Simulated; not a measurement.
```yaml
atoms:
  - { symbol: B, position_ang: [0.4033, 0.8114, -0.5536] }
  - { symbol: C, position_ang: [-1.0437, 0.1676, -0.5369] }
  - { symbol: C, position_ang: [-1.3046, -1.0197, 0.3947] }
  - { symbol: H, position_ang: [0.6491, 1.7544, -1.2818] }
  - { symbol: H, position_ang: [1.3803, -0.1143, -0.7559] }
  - { symbol: B, position_ang: [1.7712, 0.2469, 0.4515] }
  - { symbol: H, position_ang: [1.6236, -0.6878, 1.2094] }
  - { symbol: H, position_ang: [2.8343, 0.8202, 0.3519] }
  - { symbol: H, position_ang: [0.8363, 1.1463, 0.6924] }
  - { symbol: H, position_ang: [-1.2824, -0.1047, -1.5916] }
  - { symbol: H, position_ang: [-1.7576, 0.9967, -0.3209] }
  - { symbol: H, position_ang: [-1.1223, -0.7550, 1.4568] }
  - { symbol: H, position_ang: [-2.3492, -1.3856, 0.3208] }
  - { symbol: H, position_ang: [-0.6381, -1.8762, 0.1632] }
```

Geometry: PBE-D4/def2-SVP; not at a stationary point (largest force 0.5 eV/Å).

Method: RKS PBE0-D4/def2-TZVP.

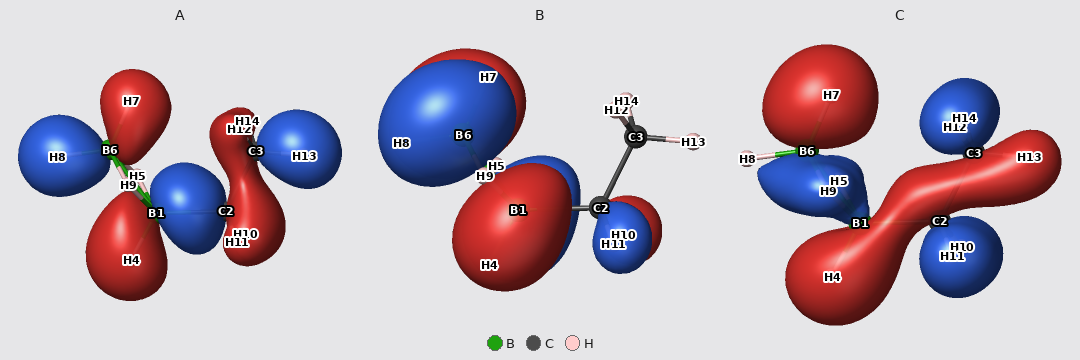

C2H10B2 (diborane mono Et). Three frontier orbitals at ±0.08 Å⁻³ᐟ² (red and blue are the two phases), in no order.

> Which picture is the HOMO−1, the HOMO and the LUMO?

C is the HOMO−1 (−9.30 eV). Its weight (Hirshfeld) is mainly on B6 (about 15 %), C2 (about 15 %), B1 (about 15 %), H7 (about 15 %), C3 (about 10 %) and H4 (about 10 %). A is the HOMO (−8.72 eV). It lies mainly on C2 (about 25 %), B1 (about 20 %), H4 (about 10 %), C3 (about 10 %), B6 (about 10 %) and H8 (about 10 %). B is the LUMO (−0.60 eV). It lies mainly on B6 (about 35 %), B1 (about 30 %), H5 (about 5 %) and H9 (about 5 %); π-antibonding (π*) across B6–B1.

> What is the HOMO–LUMO gap?

8.12 eV between the orbital energies.

Cost: the PBE0-D4/def2-TZVP single point behind this (14 atoms in its input) took 2.3 s of wall time on 4 threads of Arm Neoverse V2. The command was `dft run in.yaml --threads 4 --pin off --events-out ev --progress --plain --max-ram 3916MiB`. The host was shared with other jobs. The program was a development build.
